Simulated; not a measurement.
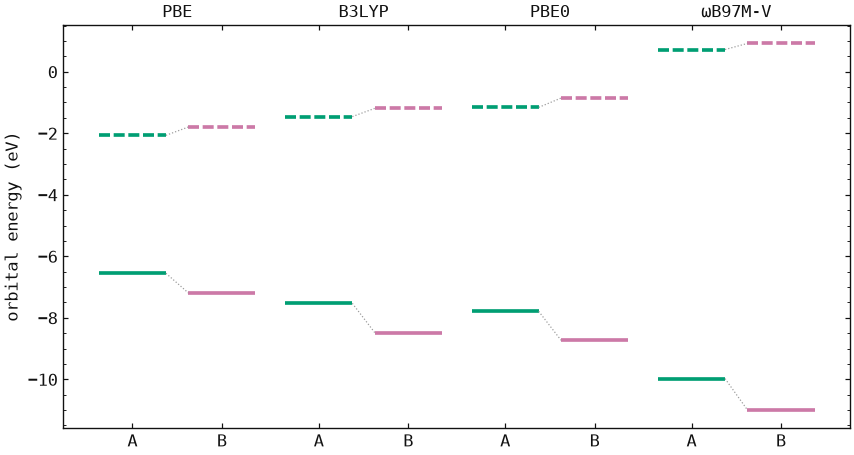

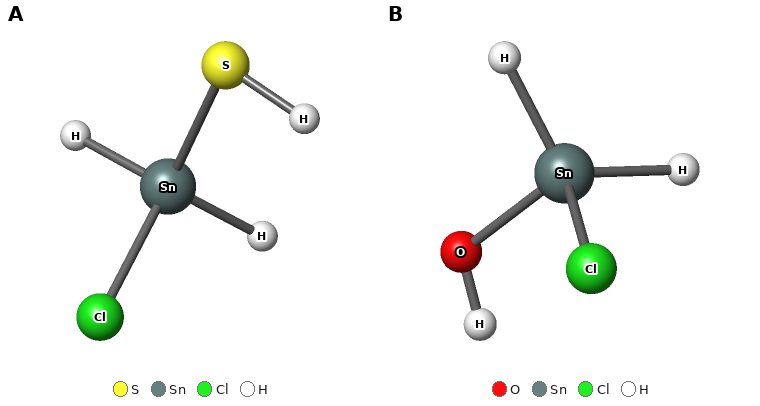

One change: A, SnH₃SCl (SMILES [SH][SnH2][Cl]), becomes B, SnH₃OCl (SMILES [OH][SnH2][Cl]). SH on Sn is replaced by OH. HOMO (solid) and LUMO (dashed) computed in def2-TZVPP at PBE0-D4/def2-TZVP geometries, both minima by their frequencies, gas phase. Empty levels above zero depend strongly on the basis.

What does the change do to HOMO and LUMO?

PBE: the HOMO falls by 0.64 eV, the LUMO rises by 0.27 eV, and the separation goes from 4.48 to 5.39 eV. B3LYP: the HOMO falls by 0.95 eV, the LUMO rises by 0.27 eV, and the separation goes from 6.07 to 7.29 eV. PBE0: the HOMO falls by 0.94 eV, the LUMO rises by 0.30 eV, and the separation goes from 6.63 to 7.87 eV. ωB97M-V: the HOMO falls by 1.02 eV, the LUMO rises by 0.20 eV, and the separation goes from 10.70 to 11.91 eV.

Do the functionals agree on the effect?

They agree on the direction for both levels; the HOMO shift lies between −1.02 and −0.64 eV and the LUMO shift between 0.20 and 0.30 eV, while the separations themselves differ by up to 6.5 eV between functionals.

Known limits of this run: core potentials past krypton; spin-orbit coupling is left out, and with Sn it can shift these values.
